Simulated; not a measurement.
CClInO (SMILES [O-][In][C]Cl) (charge −1, doublet)

Input file:

```
basis:
  gaussian:
    orbitals: def2-TZVPD
crystal:
  periodic: [false, false, false]
  atoms:
    - {symbol: C, position_ang: [0.354498, -0.679113, -1.146551]}
    - {symbol: Cl, position_ang: [-1.227966, -0.860225, -2.075085]}
    - {symbol: In, position_ang: [-0.014278, -0.231184, 0.966295]}
    - {symbol: O, position_ang: [0.221776, 0.161592, 2.844312]}
total_charge: -1
magnetization:
  spin_polarized: true
  initial_magnetization: 1
hamiltonian:
  xc: pbe0
output: {forces: true, orbitals: {seedname: orbitals}}
```

Run with:

```sh
dft run input.yaml --threads 2 --pin off --max-ram 4350MiB --events-out events.jsonl --progress --plain --runs-dir runs
```

Geometry: PBE-D3(BJ)/def2-SVPD; core potentials replace the inner electrons of In.

The calculation used isolated molecule in a Gaussian basis; Kohn-Sham density functional theory, functional PBE0.

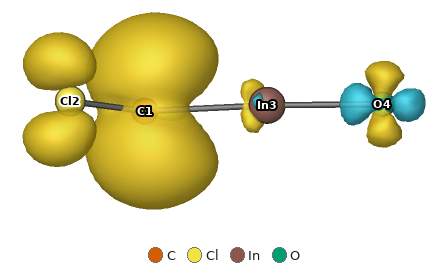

Figure 1. Isosurfaces of the spin density (α minus β) at +0.02 (yellow) and −0.02 e/Å³ (cyan), seen from one side.

> Where is the unpaired spin?

The unpaired spin (1 electron) lies mostly on C1 (about 0.8), Cl2 (about 0.1) and In3 (about 0.1), in electrons by Hirshfeld's partition.

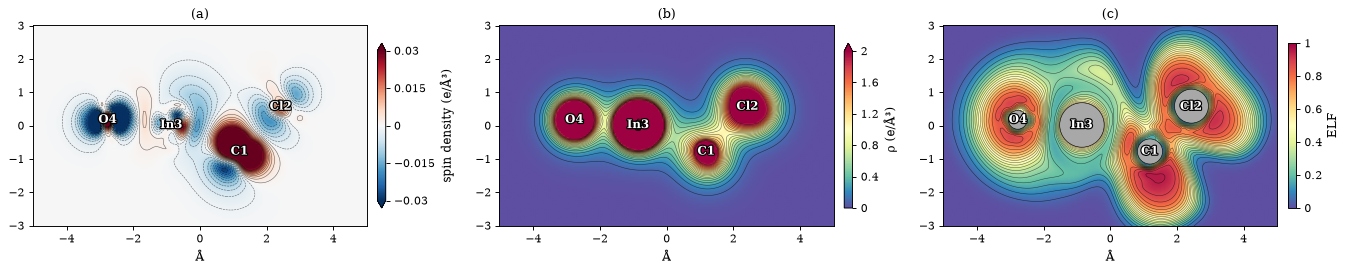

Figure 2. (a) spin density; (b) electron density; (c) electron localisation function on the molecular plane. Grey discs cover the atomic cores in the ELF map.

> Read the bonding off the picture.

Atoms in the plane: C, Cl, In and O.
C–Cl (1.84 Å): the density is about 1.1 e/Å³ at the midpoint; the ELF peaks at about 0.85 between the atoms: a covalent bond.
In–O (1.93 Å): ρ at the midpoint is about 0.89 e/Å³; the ELF peaks at about 0.80 in the valence shell of O, 0.6 Å from its nucleus, and drops to about 0.20 between the two atoms.
C–In (2.19 Å): ρ at the midpoint is about 0.63 e/Å³; the ELF peaks at about 0.85 in the valence shell of C, 0.7 Å from its nucleus, and drops to about 0.25 between the two atoms.
The ELF also peaks beside C1, O4 and Cl2, away from the bonds: non-bonding electrons, paired or unpaired.

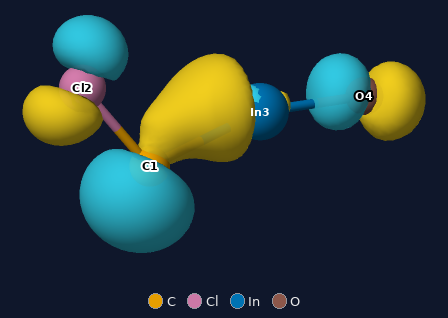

Figure 3. The HOMO (β) at ±0.15 Å⁻³ᐟ² (yellow and cyan are the two phases), seen at a tilt.

> What is the character of this orbital?

Its weight (Hirshfeld) is mainly on C1 (about 40 %), In3 (about 20 %), O4 (about 20 %) and Cl2 (about 15 %); it is symmetric in the molecular plane (an in-plane orbital: σ, lone-pair or in-plane π type). Its energy is −1.26 eV.

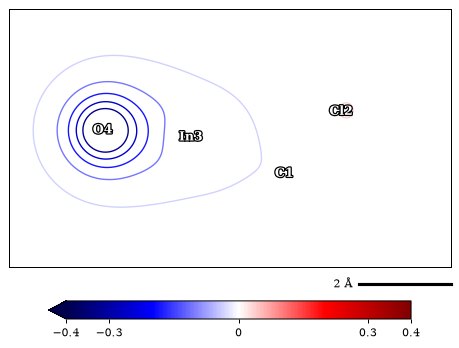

Figure 4. The HOMO−1 (β) on a plane 0.8 Å above the molecular plane (values in Å⁻³ᐟ²; the overall sign is arbitrary).

> Where does this orbital lie, and at what energy?

By Hirshfeld shares it lies mainly on O4 (about 80 %) and In3 (about 20 %); it changes sign across the molecular plane (π type). Its energy is −2.14 eV.

Run time: the run behind this (4 atoms in its input) took 11 s of wall time on 2 threads of Intel Xeon Platinum 8259CL (Skylake/Cascade Lake). The host was shared, and the program was a development build.
